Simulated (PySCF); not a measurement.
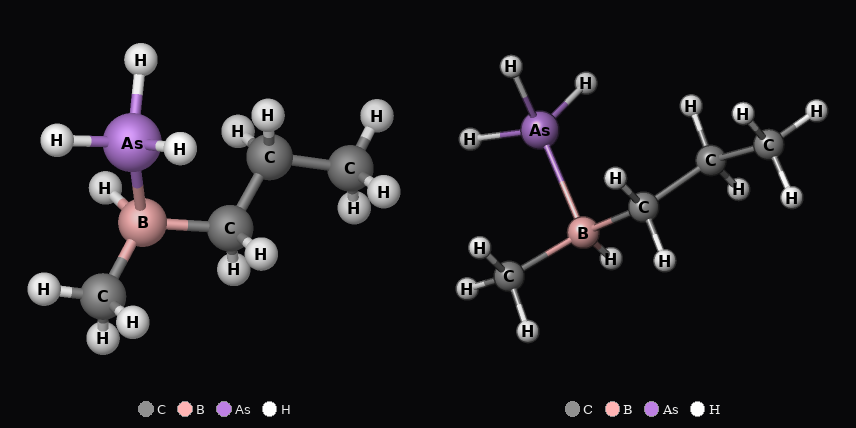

Both panels show the same species.

Computed geometry: PBE0-D3(BJ)/def2-SVP optimisation. No frequency run is at hand to confirm it as a minimum.

**Count the atoms of each element.**

C₄H₁₄AsB, 20 atoms: 4 carbon, 14 hydrogen, 1 arsenic and 1 boron.

**Give a SMILES string for it.**

CCC[B@@H-](C)[AsH3+]

**Name functional groups in it.**

Among them: B–H bond.

**Which point group does it belong to?**

C1.

Timing: the PBE0-D3(BJ)/def2-SVP geometry optimisation behind this (20 atoms in its input) took 9.4 min of wall time on one thread (processor not recorded).
